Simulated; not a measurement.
**Ag started in the widest void in zincblende AlP, 65 atoms, charge +1**

How high is the barrier for this jump? The start is relaxed, a band joins it to the far end, and PBEsol and HSE06 are the levels used.

Method: density functional theory, PAW datasets, plane waves.

## Step 1: Starting point

65 atoms (32 Al, 32 P, 1 Ag); a = 10.940 Å, b = 10.940 Å, c = 10.940 Å, α = 90.00°, β = 90.00°, γ = 90.00°. All atoms were shaken off their sites by about 0.02 Å along each axis. Defect site 1: (0.375, 0.375, 0.375).

Plan of the steps: (2) PBEsol relaxation at the single k point (¼, ¼, ¼), on 1 × NVIDIA GB200 with 8 threads of Arm Neoverse-V2; (3) HSE06 single point at the single k point (¼, ¼, ¼), on 1 × NVIDIA GB200 with 8 threads of Arm Neoverse-V2; (4) PBEsol band at the single k point (¼, ¼, ¼), on 1 × NVIDIA GB200 with 8 threads of Arm Neoverse-V2; (5) HSE06 single point at the single k point (¼, ¼, ¼), on 1 × NVIDIA GB200 with 8 threads of Arm Neoverse-V2.

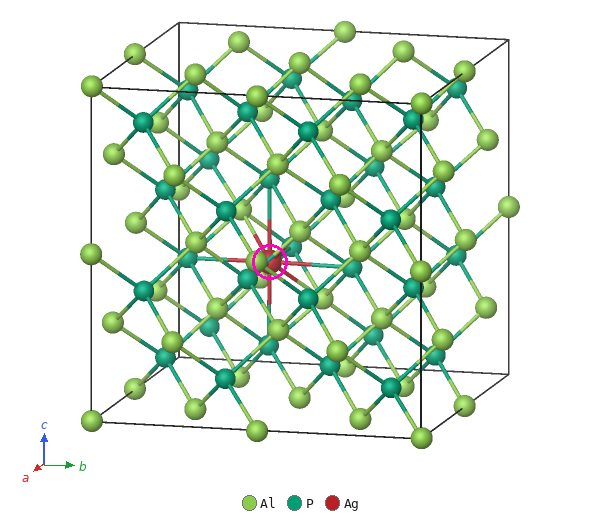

The starting cell, seen slightly off an axis (aluminium green, phosphorus teal, silver red). Rings mark the defect. Atoms on faces are repeated.

## Step 2: Relaxation of the positions (PBEsol)

in.yaml

```yaml
crystal:
  lattice:
    - [10.940000, 0.000000, 0.000000]
    - [0.000000, 10.940000, 0.000000]
    - [0.000000, 0.000000, 10.940000]
  atoms:
    - { symbol: Al, position: [0.995984, 0.001105, 0.001464] }
    - { symbol: Al, position: [0.001081, 0.000356, 0.500512] }
    - { symbol: Al, position: [0.998755, 0.502954, 0.997748] }
    - { symbol: Al, position: [0.998353, 0.500969, 0.504331] }
    - { symbol: Al, position: [0.501775, 0.999875, 0.002153] }
    - { symbol: Al, position: [0.497420, 0.002020, 0.497640] }
    - { symbol: Al, position: [0.500849, 0.499440, 0.001080] }
    - { symbol: Al, position: [0.501818, 0.500929, 0.498028] }
    - { symbol: Al, position: [0.250641, 0.248448, 0.002346] }
    - { symbol: Al, position: [0.250168, 0.254557, 0.502580] }
    - { symbol: Al, position: [0.253948, 0.748723, 0.000705] }
    - { symbol: Al, position: [0.249369, 0.750820, 0.499700] }
    - { symbol: Al, position: [0.751311, 0.249636, 0.002288] }
    - { symbol: Al, position: [0.748384, 0.251552, 0.500038] }
    - { symbol: Al, position: [0.749103, 0.749327, 0.998164] }
    - { symbol: Al, position: [0.751496, 0.749097, 0.499985] }
    - { symbol: Al, position: [0.250932, 0.998288, 0.247444] }
    - { symbol: Al, position: [0.246683, 0.001930, 0.748330] }
    - { symbol: Al, position: [0.249423, 0.501741, 0.248737] }
    - { symbol: Al, position: [0.250181, 0.500217, 0.750756] }
    - { symbol: Al, position: [0.749301, 0.999112, 0.247929] }
    - { symbol: Al, position: [0.750258, 0.002589, 0.751257] }
    - { symbol: Al, position: [0.751041, 0.501360, 0.252082] }
    - { symbol: Al, position: [0.749461, 0.499089, 0.746267] }
    - { symbol: Al, position: [0.002940, 0.247236, 0.250799] }
    - { symbol: Al, position: [0.001671, 0.252566, 0.748788] }
    - { symbol: Al, position: [0.001411, 0.747202, 0.249343] }
    - { symbol: Al, position: [0.998839, 0.754077, 0.746331] }
    - { symbol: Al, position: [0.500887, 0.249543, 0.254406] }
    - { symbol: Al, position: [0.501965, 0.249900, 0.751599] }
    - { symbol: Al, position: [0.501365, 0.748875, 0.250530] }
    - { symbol: Al, position: [0.497733, 0.747652, 0.750059] }
    - { symbol: P, position: [0.125268, 0.125424, 0.122181] }
    - { symbol: P, position: [0.125501, 0.124942, 0.621958] }
    - { symbol: P, position: [0.126995, 0.622763, 0.122298] }
    - { symbol: P, position: [0.125346, 0.625109, 0.626140] }
    - { symbol: P, position: [0.624750, 0.125435, 0.126299] }
    - { symbol: P, position: [0.624151, 0.125107, 0.627698] }
    - { symbol: P, position: [0.625422, 0.624451, 0.127604] }
    - { symbol: P, position: [0.626803, 0.627397, 0.623816] }
    - { symbol: P, position: [0.376426, 0.372021, 0.127151] }
    - { symbol: P, position: [0.374630, 0.373979, 0.625131] }
    - { symbol: P, position: [0.373230, 0.876866, 0.122585] }
    - { symbol: P, position: [0.373229, 0.876050, 0.625592] }
    - { symbol: P, position: [0.874463, 0.373230, 0.123550] }
    - { symbol: P, position: [0.872775, 0.375781, 0.623742] }
    - { symbol: P, position: [0.875509, 0.876436, 0.122227] }
    - { symbol: P, position: [0.871900, 0.874116, 0.623511] }
    - { symbol: P, position: [0.374231, 0.126075, 0.375304] }
    - { symbol: P, position: [0.373837, 0.126727, 0.876752] }
    - { symbol: P, position: [0.375221, 0.624720, 0.372455] }
    - { symbol: P, position: [0.377605, 0.625065, 0.871343] }
    - { symbol: P, position: [0.877595, 0.127290, 0.373552] }
    - { symbol: P, position: [0.872744, 0.124198, 0.876044] }
    - { symbol: P, position: [0.874800, 0.624886, 0.375033] }
    - { symbol: P, position: [0.877993, 0.625689, 0.875370] }
    - { symbol: P, position: [0.127599, 0.376091, 0.373724] }
    - { symbol: P, position: [0.127358, 0.375592, 0.876388] }
    - { symbol: P, position: [0.127194, 0.874896, 0.373469] }
    - { symbol: P, position: [0.126472, 0.875849, 0.873301] }
    - { symbol: P, position: [0.625737, 0.374800, 0.373438] }
    - { symbol: P, position: [0.622557, 0.373724, 0.872294] }
    - { symbol: P, position: [0.623897, 0.877299, 0.373185] }
    - { symbol: P, position: [0.623753, 0.876718, 0.875643] }
    - { symbol: Ag, position: [0.375567, 0.375458, 0.376692] }
  symmetry: { detect: false }
kpoints:
  mp_grid: { grid: [1, 1, 1], shift: [0.25, 0.25, 0.25] }
hamiltonian:
  xc: pbesol
total_charge: 1
scf:
  occupations: { method: fermi_dirac, width: 0.01 }
relax:
  f_tol: 0.03
  max_steps: 80
  escape_saddle: false
  adjacent_minimum: "off"
output:
  forces: true
  eigenvalues: true
  populations: true
  charged_corrections: { epsilon: 9.8 }
```

Run with:

```console
$ dft run in.yaml --threads 8 --pin off --max-ram 118750MiB --runs-dir r --events-out ev --progress --plain --backend cuda --devices 0, --max-vram 170GiB
```

The log of this run was not kept. Its report gave:

| item | value |
| --- | --- |
| plane waves | 25677 |
| k points | 1 |
| bands | 202 |
| electrons | 274 |
| SCF iterations of the last step | 6 |
| free energy (eV) | -48030.0302 |
| E at zero smearing (eV) | -48030.0302 |
| Fermi energy (eV) | 5.994 |
| largest force (eV/Å) | 0.019 on atom 65 |
| monopole term (eV) | 0.191 |

It took 2.8 s on 1 × NVIDIA GB200 with 8 threads of Arm Neoverse-V2, shared host; peak host memory 1.8 GiB.

Step by step:

| accepted step | energy change (eV) | largest force component (eV/Å) | SCF cycles |
| --- | --- | --- | --- |
| 1 | 0.000 | 1.888 | 6 |
| 2 | -1.203 | 0.657 | 6 |
| 3 | -1.336 | 0.038 | 5 |
| 4 | -1.337 | 0.014 | 6 |

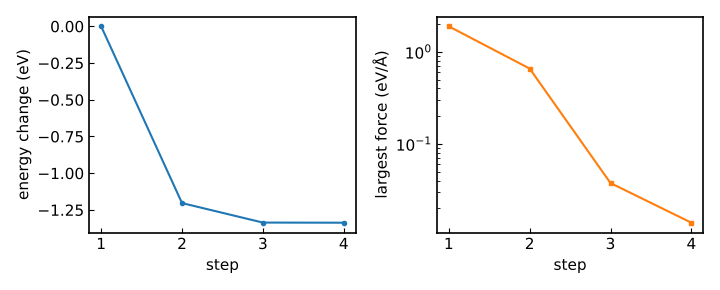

Energy and largest force component along the relaxation.

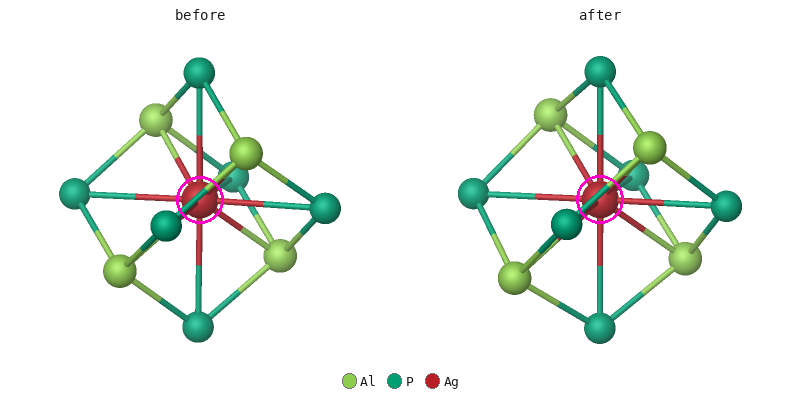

Close-up of the defect before (left) and after (right) the relaxation. The placed atom is ringed.

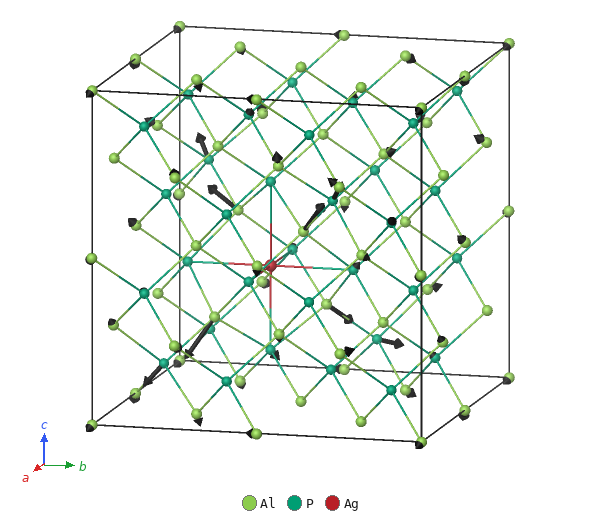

The relaxed cell; black arrows show the larger shifts of the atoms, drawn 9 times longer.

Distances from the placed atom Ag65:

| atom | before (Å) | after (Å) | own shift (Å) |
| --- | --- | --- | --- |
| Al8 | 2.357 | 2.546 | 0.195 |
| Al29 | 2.359 | 2.548 | 0.201 |
| Al10 | 2.351 | 2.548 | 0.191 |
| Al19 | 2.403 | 2.550 | 0.153 |
| P61 | 2.737 | 2.742 | 0.027 |
| P42 | 2.718 | 2.743 | 0.028 |
| P51 | 2.727 | 2.745 | 0.042 |
| P49 | 2.728 | 2.763 | 0.030 |

Spacing of the frontier levels at the single k point (¼, ¼, ¼): 1.81 eV (5.085 to 6.896 eV).

## Step 3: Single point with HSE06

in.yaml

```yaml
crystal:
  lattice:
    - [10.940000, 0.000000, 0.000000]
    - [0.000000, 10.940000, 0.000000]
    - [0.000000, 0.000000, 10.940000]
  atoms:
    - { symbol: Al, position: [0.999857, 0.000019, 0.999524] }
    - { symbol: Al, position: [0.998028, 0.998182, 0.498086] }
    - { symbol: Al, position: [0.998058, 0.498642, 0.997666] }
    - { symbol: Al, position: [0.999829, 0.501058, 0.500507] }
    - { symbol: Al, position: [0.498506, 0.998181, 0.997645] }
    - { symbol: Al, position: [0.500913, 0.000018, 0.500525] }
    - { symbol: Al, position: [0.500905, 0.501121, 0.999495] }
    - { symbol: Al, position: [0.510550, 0.510685, 0.510110] }
    - { symbol: Al, position: [0.248864, 0.249028, 0.998944] }
    - { symbol: Al, position: [0.240826, 0.241093, 0.508683] }
    - { symbol: Al, position: [0.250885, 0.751860, 0.997802] }
    - { symbol: Al, position: [0.249250, 0.750824, 0.500775] }
    - { symbol: Al, position: [0.751706, 0.251101, 0.997716] }
    - { symbol: Al, position: [0.750658, 0.249399, 0.500765] }
    - { symbol: Al, position: [0.750048, 0.750163, 0.999908] }
    - { symbol: Al, position: [0.752390, 0.752535, 0.498442] }
    - { symbol: Al, position: [0.248769, 0.999522, 0.248449] }
    - { symbol: Al, position: [0.250937, 0.998358, 0.751357] }
    - { symbol: Al, position: [0.241002, 0.509370, 0.240629] }
    - { symbol: Al, position: [0.249204, 0.501337, 0.750245] }
    - { symbol: Al, position: [0.751746, 0.998380, 0.250571] }
    - { symbol: Al, position: [0.750052, 0.000419, 0.749616] }
    - { symbol: Al, position: [0.750633, 0.501327, 0.248825] }
    - { symbol: Al, position: [0.752397, 0.499110, 0.752015] }
    - { symbol: Al, position: [0.999314, 0.249065, 0.248421] }
    - { symbol: Al, position: [0.998250, 0.251074, 0.751287] }
    - { symbol: Al, position: [0.998261, 0.751838, 0.250545] }
    - { symbol: Al, position: [0.000245, 0.750162, 0.749575] }
    - { symbol: Al, position: [0.509189, 0.241009, 0.240456] }
    - { symbol: Al, position: [0.501121, 0.249450, 0.750168] }
    - { symbol: Al, position: [0.501086, 0.750855, 0.248804] }
    - { symbol: Al, position: [0.498983, 0.752519, 0.752027] }
    - { symbol: P, position: [0.124757, 0.124981, 0.124369] }
    - { symbol: P, position: [0.119256, 0.119358, 0.629951] }
    - { symbol: P, position: [0.119260, 0.630479, 0.118859] }
    - { symbol: P, position: [0.125129, 0.625454, 0.624872] }
    - { symbol: P, position: [0.630431, 0.119366, 0.118789] }
    - { symbol: P, position: [0.625284, 0.125285, 0.624915] }
    - { symbol: P, position: [0.625282, 0.625488, 0.124766] }
    - { symbol: P, position: [0.632197, 0.632343, 0.631739] }
    - { symbol: P, position: [0.374826, 0.374954, 0.123113] }
    - { symbol: P, position: [0.375671, 0.375945, 0.626471] }
    - { symbol: P, position: [0.374968, 0.875090, 0.124897] }
    - { symbol: P, position: [0.375285, 0.875485, 0.624647] }
    - { symbol: P, position: [0.874878, 0.375186, 0.124897] }
    - { symbol: P, position: [0.875321, 0.375413, 0.624638] }
    - { symbol: P, position: [0.875130, 0.875254, 0.124414] }
    - { symbol: P, position: [0.875363, 0.875549, 0.625435] }
    - { symbol: P, position: [0.374771, 0.123609, 0.374354] }
    - { symbol: P, position: [0.375083, 0.125505, 0.874478] }
    - { symbol: P, position: [0.375792, 0.627094, 0.375411] }
    - { symbol: P, position: [0.375223, 0.625144, 0.874945] }
    - { symbol: P, position: [0.874899, 0.125514, 0.374653] }
    - { symbol: P, position: [0.875162, 0.124927, 0.874728] }
    - { symbol: P, position: [0.875345, 0.625125, 0.374821] }
    - { symbol: P, position: [0.875418, 0.626057, 0.875010] }
    - { symbol: P, position: [0.123466, 0.375011, 0.374361] }
    - { symbol: P, position: [0.125335, 0.375166, 0.874521] }
    - { symbol: P, position: [0.125325, 0.875050, 0.374658] }
    - { symbol: P, position: [0.124713, 0.875267, 0.874722] }
    - { symbol: P, position: [0.626946, 0.375913, 0.375339] }
    - { symbol: P, position: [0.624937, 0.375435, 0.874932] }
    - { symbol: P, position: [0.624953, 0.875498, 0.374825] }
    - { symbol: P, position: [0.625918, 0.875565, 0.874997] }
    - { symbol: Ag, position: [0.376317, 0.376156, 0.375781] }
  symmetry: { detect: false }
kpoints:
  mp_grid: { grid: [1, 1, 1], shift: [0.25, 0.25, 0.25] }
hamiltonian:
  xc: hse06
total_charge: 1
scf:
  occupations: { method: fermi_dirac, width: 0.01 }
output:
  forces: true
  eigenvalues: true
  populations: true
  charged_corrections: { epsilon: 9.8 }
  eigenstates: { kpoints: [[0.25, 0.25, 0.25]], e_range: [-6.0, 6.0], localisation: true }
```

Run with:

```console
$ dft run in.yaml --threads 8 --pin off --max-ram 118750MiB --runs-dir r --events-out ev --progress --plain --backend cuda --devices 0, --max-vram 170GiB
```

Only the run's report was kept, not its log:

| item | value |
| --- | --- |
| plane waves | 25677 |
| k points | 1 |
| bands | 202 |
| electrons | 274 |
| SCF iterations | 18 |
| outer exchange loops | 2 |
| free energy (eV) | -49052.1149 |
| E at zero smearing (eV) | -49052.1149 |
| Fermi energy (eV) | 5.991 |
| largest force (eV/Å) | 0.084 on atom 40 |
| monopole term (eV) | 0.191 |

It took 11 s on 1 × NVIDIA GB200 with 8 threads of Arm Neoverse-V2, shared host; peak host memory 3.4 GiB.

At the single k point (¼, ¼, ¼) the filled levels end at 4.642 eV and the empty ones begin at 7.334 eV, a spacing of 2.69 eV.

The states next to the gap (eigenstates.tsv), from the top filled level:

| level (eV) | spin | filling | atoms sharing it | main element | its share | largest atom |
| --- | --- | --- | --- | --- | --- | --- |
| -0.35 | both | 2.00 | 45.1 | P | 0.73 | – |
| -0.18 | both | 2.00 | 34.4 | P | 0.70 | – |
| -0.18 | both | 2.00 | 34.4 | P | 0.70 | – |
| 0.00 | both | 2.00 | 48.4 | P | 0.73 | – |
| 0.00 | both | 2.00 | 48.3 | P | 0.73 | – |
| 2.69 | both | 0.00 | 45.0 | Al | 0.52 | – |
| 2.92 | both | 0.00 | 60.4 | Al | 0.60 | – |
| 2.92 | both | 0.00 | 60.4 | Al | 0.60 | – |

The largest force by HSE06 is only 0.08 eV/Å (on P40), so the positions lie close to this level's own in this cell.

## Step 4: Elastic band between the two sites

in.yaml: that of step 3 with these lines changed.

```diff
@@ -75,3 +75,3 @@
 hamiltonian:
-  xc: hse06
+  xc: pbesol
 total_charge: 1
@@ -79,7 +79,72 @@
   occupations: { method: fermi_dirac, width: 0.01 }
-output:
-  forces: true
-  eigenvalues: true
-  populations: true
-  charged_corrections: { epsilon: 9.8 }
-  eigenstates: { kpoints: [[0.25, 0.25, 0.25]], e_range: [-6.0, 6.0], localisation: true }
+neb:
+  images: 5
+  f_tol: 0.06
+  max_iterations: 90
+  relax_end_points: true
+  final_atoms:
+    - { symbol: Al, position: [0.999857, 0.000019, 0.999524] }
+    - { symbol: Al, position: [0.998028, 0.998182, 0.498086] }
+    - { symbol: Al, position: [0.998058, 0.498642, 0.997666] }
+    - { symbol: Al, position: [0.999829, 0.501058, 0.500507] }
+    - { symbol: Al, position: [0.498506, 0.998181, 0.997645] }
+    - { symbol: Al, position: [0.500913, 0.000018, 0.500525] }
+    - { symbol: Al, position: [0.500905, 0.501121, 0.999495] }
+    - { symbol: Al, position: [0.510550, 0.510685, 0.510110] }
+    - { symbol: Al, position: [0.248864, 0.249028, 0.998944] }
+    - { symbol: Al, position: [0.240826, 0.241093, 0.508683] }
+    - { symbol: Al, position: [0.250885, 0.751860, 0.997802] }
+    - { symbol: Al, position: [0.249250, 0.750824, 0.500775] }
+    - { symbol: Al, position: [0.751706, 0.251101, 0.997716] }
+    - { symbol: Al, position: [0.750658, 0.249399, 0.500765] }
+    - { symbol: Al, position: [0.750048, 0.750163, 0.999908] }
+    - { symbol: Al, position: [0.752390, 0.752535, 0.498442] }
+    - { symbol: Al, position: [0.248769, 0.999522, 0.248449] }
+    - { symbol: Al, position: [0.250937, 0.998358, 0.751357] }
+    - { symbol: Al, position: [0.241002, 0.509370, 0.240629] }
+    - { symbol: Al, position: [0.249204, 0.501337, 0.750245] }
+    - { symbol: Al, position: [0.751746, 0.998380, 0.250571] }
+    - { symbol: Al, position: [0.750052, 0.000419, 0.749616] }
+    - { symbol: Al, position: [0.750633, 0.501327, 0.248825] }
+    - { symbol: Al, position: [0.752397, 0.499110, 0.752015] }
+    - { symbol: Al, position: [0.999314, 0.249065, 0.248421] }
+    - { symbol: Al, position: [0.998250, 0.251074, 0.751287] }
+    - { symbol: Al, position: [0.998261, 0.751838, 0.250545] }
+    - { symbol: Al, position: [0.000245, 0.750162, 0.749575] }
+    - { symbol: Al, position: [0.509189, 0.241009, 0.240456] }
+    - { symbol: Al, position: [0.501121, 0.249450, 0.750168] }
+    - { symbol: Al, position: [0.501086, 0.750855, 0.248804] }
+    - { symbol: Al, position: [0.498983, 0.752519, 0.752027] }
+    - { symbol: P, position: [0.124757, 0.124981, 0.124369] }
+    - { symbol: P, position: [0.119256, 0.119358, 0.629951] }
+    - { symbol: P, position: [0.119260, 0.630479, 0.118859] }
+    - { symbol: P, position: [0.125129, 0.625454, 0.624872] }
+    - { symbol: P, position: [0.630431, 0.119366, 0.118789] }
+    - { symbol: P, position: [0.625284, 0.125285, 0.624915] }
+    - { symbol: P, position: [0.625282, 0.625488, 0.124766] }
+    - { symbol: P, position: [0.632197, 0.632343, 0.631739] }
+    - { symbol: P, position: [0.374826, 0.374954, 0.123113] }
+    - { symbol: P, position: [0.375671, 0.375945, 0.626471] }
+    - { symbol: P, position: [0.374968, 0.875090, 0.124897] }
+    - { symbol: P, position: [0.375285, 0.875485, 0.624647] }
+    - { symbol: P, position: [0.874878, 0.375186, 0.124897] }
+    - { symbol: P, position: [0.875321, 0.375413, 0.624638] }
+    - { symbol: P, position: [0.875130, 0.875254, 0.124414] }
+    - { symbol: P, position: [0.875363, 0.875549, 0.625435] }
+    - { symbol: P, position: [0.374771, 0.123609, 0.374354] }
+    - { symbol: P, position: [0.375083, 0.125505, 0.874478] }
+    - { symbol: P, position: [0.375792, 0.627094, 0.375411] }
+    - { symbol: P, position: [0.375223, 0.625144, 0.874945] }
+    - { symbol: P, position: [0.874899, 0.125514, 0.374653] }
+    - { symbol: P, position: [0.875162, 0.124927, 0.874728] }
+    - { symbol: P, position: [0.875345, 0.625125, 0.374821] }
+    - { symbol: P, position: [0.875418, 0.626057, 0.875010] }
+    - { symbol: P, position: [0.123466, 0.375011, 0.374361] }
+    - { symbol: P, position: [0.125335, 0.375166, 0.874521] }
+    - { symbol: P, position: [0.125325, 0.875050, 0.374658] }
+    - { symbol: P, position: [0.124713, 0.875267, 0.874722] }
+    - { symbol: P, position: [0.626946, 0.375913, 0.375339] }
+    - { symbol: P, position: [0.624937, 0.375435, 0.874932] }
+    - { symbol: P, position: [0.624953, 0.875498, 0.374825] }
+    - { symbol: P, position: [0.625918, 0.875565, 0.874997] }
+    - { symbol: Ag, position: [0.251317, 0.501156, 0.500781] }
```

Run with:

```console
$ dft run in.yaml --threads 8 --pin off --max-ram 118750MiB --runs-dir r --events-out ev --progress --plain --backend cuda --devices 0, --max-vram 170GiB
```

Only the run's report was kept, not its log:

| item | value |
| --- | --- |
| plane waves | 25677 |
| k points | 1 |
| bands | 202 |
| electrons | 274 |
| SCF iterations of the last step | 7 |
| free energy (eV) | -48029.7844 |
| E at zero smearing (eV) | -48029.7844 |
| Fermi energy (eV) | 6.039 |
| largest force (eV/Å) | 0.014 on atom 60 |

Run time: 16 s. Hardware: 1 × NVIDIA GB200 with 8 threads of Arm Neoverse-V2, shared host; peak host memory 2.5 GiB.

Images of the final band:

| image | path (Å) | energy (eV) | Ag65: x | y | z (Å) |
| --- | --- | --- | --- | --- | --- |
| 0 | 0.00 | 0.000 | 4.118 | 4.117 | 4.112 |
| 1 | 0.42 | 0.058 | 3.923 | 4.299 | 4.293 |
| 2 | 0.84 | 0.178 | 3.695 | 4.518 | 4.513 |
| 3 | 1.25 | 0.246 | 3.459 | 4.747 | 4.741 |
| 4 | 1.72 | 0.137 | 3.190 | 5.005 | 4.999 |
| 5 | 2.19 | -0.106 | 2.929 | 5.256 | 5.250 |
| 6 | 2.66 | -0.223 | 2.716 | 5.451 | 5.445 |

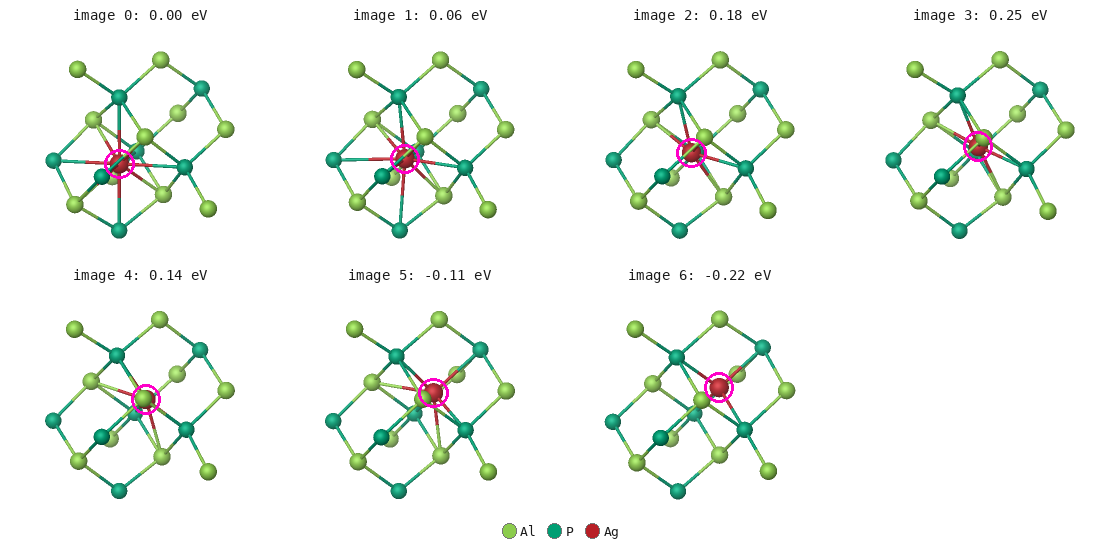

The atoms about the path in each image; Ag65 is ringed.

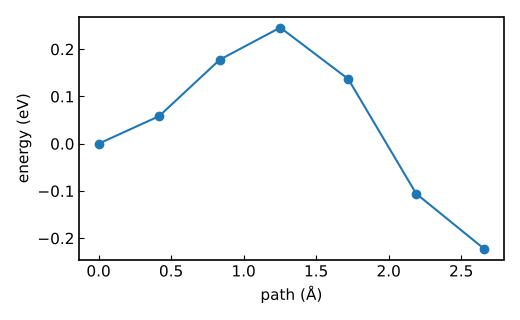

Energy along the path.

At the highest image the nearest atoms to Ag65 are P42 at 2.42 Å, P51 at 2.42 Å, P57 at 2.43 Å, Al10 at 2.49 Å, Al19 at 2.49 Å.

The barrier read from these images is 0.25 eV, at the single k point (¼, ¼, ¼) in a cell of 65 atoms.

[end of part 1 of 2]
